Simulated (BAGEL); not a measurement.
**HF/3-21G (density fitting with qzvpp-jkfit) run of AlH2S2Cl (SMILES [SH][Al]([SH])[Cl])**

What is the electronic atomisation energy of AlH2S2Cl at HF/3-21G (density fitting with qzvpp-jkfit)? 

The results are computed with BAGEL 1.2.2.

12 further runs of the same task are left out: 12 set aside as unsound or not needed.

**1. The molecule**

The species is AlH2S2Cl (6 atoms), meant as a singlet with charge 0. As SMILES, `[SH][Al]([SH])[Cl]`. The coordinates come from a PBE0-D4/def2-TZVP relaxation. This is one conformer, not always the lowest.

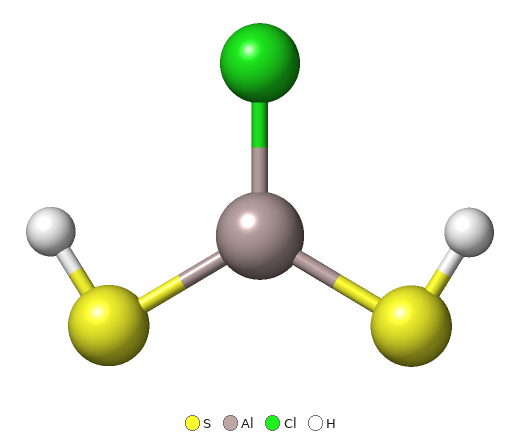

The structure, seen from a chosen angle (sulfur yellow, aluminium light grey, chlorine green, hydrogen white).

**2. The energy at HF/3-21G (density fitting with qzvpp-jkfit)**

job.json

```json
{ "bagel": [

{
  "title": "molecule",
  "basis": "3-21g",
  "df_basis": "qzvpp-jkfit",
  "angstrom": true,
  "geometry": [
    { "atom": "S", "xyz": [      -0.405100,       1.744300,      -1.208200 ] },
    { "atom": "Al", "xyz": [       0.006600,      -0.011600,      -0.008000 ] },
    { "atom": "S", "xyz": [       1.212500,       0.182200,       1.781300 ] },
    { "atom": "Cl", "xyz": [      -0.753100,      -1.876800,      -0.571500 ] },
    { "atom": "H", "xyz": [      -1.135100,       1.031200,      -2.084300 ] },
    { "atom": "H", "xyz": [       1.116400,      -1.133300,       2.044500 ] }
  ]
},

{ "title": "hf" },

{ "title": "print", "file": "orbitals.molden", "orbitals": true }

]}
```

Launch:

```bash
$ BAGEL_NUM_THREADS=1 BAGEL job.json > job.out
```

The log of the run:

```text
* using 1 threads per process

  ===============================================================
  ===============================================================

  *** Geometry ***

  { "atom" : "S", "xyz" : [     -0.765528,      3.296249,     -2.283167 ] },
  { "atom" : "Al", "xyz" : [      0.012472,     -0.021921,     -0.015118 ] },
  { "atom" : "S", "xyz" : [      2.291293,      0.344308,      3.366169 ] },
  { "atom" : "Cl", "xyz" : [     -1.423153,     -3.546638,     -1.079978 ] },
  { "atom" : "H", "xyz" : [     -2.145028,      1.948686,     -3.938756 ] },
  { "atom" : "H", "xyz" : [      2.109690,     -2.141627,      3.863545 ] },

  Number of auxiliary basis functions:      548

  Since a DF basis is specified, we compute 2- and 3-index integrals:
    o Being stored without compression. Storage requirement is 0.014 GB

  Number of basis functions:       56
  Number of electrons      :       64

    * METHOD: MOLECULE                             0.23

  *** RHF ***

  === Nuclear Repulsion ===
   298.8369769250

      * DIIS with orbital gradients will be used.

  === RHF iteration (3-21g) ===
      0      -1490.25272829          0.01015852           0.08
      1      -1490.31652787          0.00302752           0.07
      2      -1490.32236838          0.00064433           0.07
      3      -1490.32279197          0.00012663           0.08
      4      -1490.32281400          0.00002854           0.07
      5      -1490.32281508          0.00000987           0.07
      6      -1490.32281518          0.00000202           0.07
      7      -1490.32281518          0.00000042           0.07
      8      -1490.32281518          0.00000011           0.07
      9      -1490.32281518          0.00000004           0.07
     10      -1490.32281518          0.00000001           0.07
    * SCF iteration converged.

    * Permanent dipole moment:
           (    0.186298,     0.457314,     0.138275) a.u.

    * METHOD: HF                                   0.94

    * METHOD: PRINT                                0.01

  ===============================================================
```

Run time: 1.3 s. Hardware: 1 thread of Arm Neoverse V1, shared host; peak memory 0.1 GiB.

**3. The Al atom, same level**

calc.json

```json
{ "bagel" : [

{
  "title" : "molecule",
  "basis" : "3-21g",
  "df_basis" : "qzvpp-jkfit",
  "angstrom" : true,
  "geometry" : [
    { "atom" : "Al", "xyz" : [    0.000000,    0.000000,    0.000000 ] }
  ]
},
{
  "title" : "uhf",
  "charge" : 0,
  "nopen" : 1
},
{
  "title" : "print",
  "file" : "orbitals.molden",
  "orbitals" : true
}

]}
```

Launch:

```bash
$ BAGEL_NUM_THREADS=1 BAGEL calc.json > calc.out
```

The log of the run:

```text
* using 1 threads per process

  ===============================================================
  ===============================================================

  *** Geometry ***

  { "atom" : "Al", "xyz" : [      0.000000,      0.000000,      0.000000 ] },

  Number of auxiliary basis functions:      128

  Since a DF basis is specified, we compute 2- and 3-index integrals:
    o Being stored without compression. Storage requirement is 0.000 GB

  Number of basis functions:       13
  Number of electrons      :       13

    * METHOD: MOLECULE                             0.02

  *** Open-shell HF ***

  === Nuclear Repulsion ===
     0.0000000000

      * DIIS with orbital gradients will be used.

  === UHF iteration (3-21g) ===
      0       -240.54543746          0.00701905           0.00
      1       -240.54995342          0.00289150           0.00
      2       -240.55079827          0.00127538           0.00
      3       -240.55101283          0.00003279           0.00
      4       -240.55101578          0.00001098           0.00
      5       -240.55101630          0.00000086           0.00
      6       -240.55101631          0.00000029           0.00
      7       -240.55101631          0.00000001           0.00
    * SCF iteration converged.

    * S^2 (UHF) is 0.7501

    * Permanent dipole moment:
           (    0.000000,    -0.000000,     0.000000) a.u.

    * METHOD: UHF                                  0.03

    * METHOD: PRINT                                0.00

  ===============================================================
```

It took 0.16 s on 1 thread of Arm Neoverse V1, shared host.

**4. The Cl atom**

calc.json

```json
{ "bagel" : [

{
  "title" : "molecule",
  "basis" : "3-21g",
  "df_basis" : "qzvpp-jkfit",
  "angstrom" : "true",
  "geometry" : [
    { "atom" : "Cl", "xyz" : [       0.000000,       0.000000,       0.000000 ] }
  ]
},

{ "title" : "uhf", "nopen" : 1 },

{ "title" : "print", "file" : "orbitals.molden", "orbitals" : "true" }

]}
```

Run the same way, it converges to -457.27650 Eh (log not shown).

**5. The H atom, same level**

calc.json

```json
{ "bagel": [

{
  "title": "molecule",
  "basis": "3-21g",
  "df_basis": "qzvpp-jkfit",
  "angstrom": true,
  "geometry": [
    { "atom": "H", "xyz": [    0.000000,    0.000000,    0.000000 ] }
  ]
},
{ "title": "uhf", "nopen": 1 },
{ "title": "print", "file": "orbitals.molden", "orbitals": true }

]}
```

Run the same way, it converges to -0.49620 Eh (log not shown).

**6. The S atom, same level**

job.json

```json
{ "bagel": [

{
  "title": "molecule",
  "basis": "3-21g",
  "df_basis": "qzvpp-jkfit",
  "angstrom": true,
  "geometry": [
    { "atom": "S", "xyz": [       0.000000,       0.000000,       0.000000 ] }
  ]
},

{ "title": "uhf", "nopen": 2 },

{ "title": "print", "file": "orbitals.molden", "orbitals": true }

]}
```

Launch:

```bash
$ BAGEL_NUM_THREADS=1 BAGEL job.json > job.out
```

The log of the run:

```text
* using 1 threads per process

  ===============================================================
  ===============================================================

  *** Geometry ***

  { "atom" : "S", "xyz" : [      0.000000,      0.000000,      0.000000 ] },

  Number of auxiliary basis functions:      128

  Since a DF basis is specified, we compute 2- and 3-index integrals:
    o Being stored without compression. Storage requirement is 0.000 GB

  Number of basis functions:       13
  Number of electrons      :       16

    * METHOD: MOLECULE                             0.02

  *** Open-shell HF ***

  === Nuclear Repulsion ===
     0.0000000000

      * DIIS with orbital gradients will be used.

  === UHF iteration (3-21g) ===
      0       -395.54604639          0.01204418           0.00
      1       -395.55088242          0.00291795           0.00
      2       -395.55126292          0.00083561           0.00
      3       -395.55132837          0.00022027           0.00
      4       -395.55133631          0.00005049           0.00
      5       -395.55133711          0.00000357           0.00
      6       -395.55133713          0.00000045           0.00
      7       -395.55133713          0.00000019           0.00
      8       -395.55133713          0.00000001           0.00
    * SCF iteration converged.

    * S^2 (UHF) is 2.0008

    * Permanent dipole moment:
           (   -0.000000,     0.000000,    -0.000000) a.u.

    * METHOD: UHF                                  0.03

    * METHOD: PRINT                                0.00

  ===============================================================
```

Run time: 0.16 s. Hardware: 1 thread of Arm Neoverse V1, shared host.

**7. What came out**

At HF/3-21G (density fitting with qzvpp-jkfit):

| quantity | value |
| --- | --- |
| molecule: total energy | -1490.32282 Eh |
| molecule: dipole moment | 1.30 D |
| molecule: HOMO energy | -11.02 eV |
| molecule: LUMO energy | 1.45 eV |
| molecule: HOMO–LUMO gap | 12.48 eV |
| Al atom: total energy | -240.55102 Eh |
| Al atom: dipole moment | 0.00 D |
| Al atom: ⟨S²⟩ | 0.750 |
| Cl atom: total energy | -457.27650 Eh |
| Cl atom: dipole moment | 0.00 D |
| Cl atom: ⟨S²⟩ | 0.750 |
| H atom: total energy | -0.49620 Eh |
| H atom: dipole moment | 0.00 D |
| H atom: ⟨S²⟩ | 0.750 |
| S atom: total energy | -395.55134 Eh |
| S atom: dipole moment | 0.00 D |
| S atom: ⟨S²⟩ | 2.001 |
| electronic atomisation energy | 10.891 eV |

Taking the molecule apart into free atoms costs 10.89 eV (251 kcal/mol), before zero-point energy and without spin-orbit coupling. Hartree–Fock lacks the correlation of the bonding pairs, which as a rule makes this value much too low; in minimal bases other errors can mask that. The basis has no polarisation functions, which makes bonds too weak.
